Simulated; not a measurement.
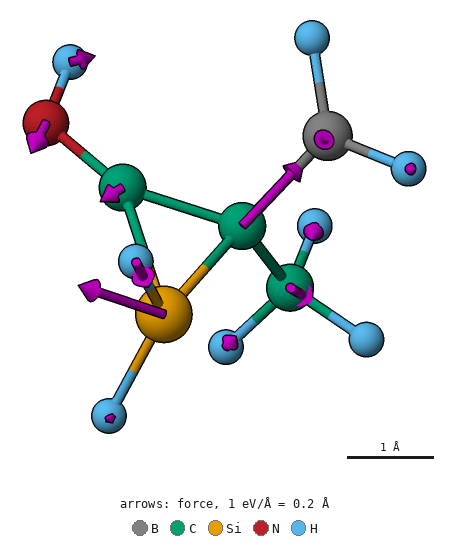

Starting geometry of C₃H₈BNSi with the computed forces as purple arrows. Style: ball-and-stick. Shown at a tilt.

The run prepares the start of a later molecular dynamics calculation, from a guessed geometry.

Theory: RKS r2SCANh/STO-3G. (no spin polarisation; force threshold 0.02 eV/Å; at most 40 steps)

**Is this structure relaxed? If not, where do the atoms go?**

It isn't relaxed: the largest force vector, on the Si atom, is 6.55 eV/Å. The final displacements have little in common with the starting forces (cosine between the two patterns 0.19). The atom that moves furthest after the best rigid fit is an H atom (1.35 Å). By element the largest moves are H 1.35 Å, Si 0.59 Å, C 0.51 Å, B 0.46 Å, N 0.28 Å. Near-neighbour distances that change, for instance: B–Si 2.857 → 2.196 Å, C–Si 1.746 → 2.079 Å, H–Si 1.578 → 1.442 Å, C–Si 1.984 → 1.848 Å. Among the angles between lasting bonds that change: B–C–Si 117.7° → 73.7°, C–Si–H 115.4° → 133.0°, C–Si–H 102.4° → 119.8°. After 20 accepted moves (22 points after the start) the energy has fallen by 225.0 kJ/mol. Largest force component: 5.1 eV/Å at the start, 0.014 eV/Å at the end. The line search rejected the trial steps at points 10, 19 of the run, counted from 0.

Limits of the set-up: STO-3G is a minimal basis, so the numbers are rough.

Time and hardware: the r2SCANh/STO-3G relaxation behind this (14 atoms in its input) took 95 s on one thread of Arm Neoverse V2. Launch command: `dft run input.yaml --threads 1 --pin off --max-ram 2048MiB --backend cpu --events-out ev --progress --plain --runs-dir out`. The host was shared with other jobs. The program was a development build.
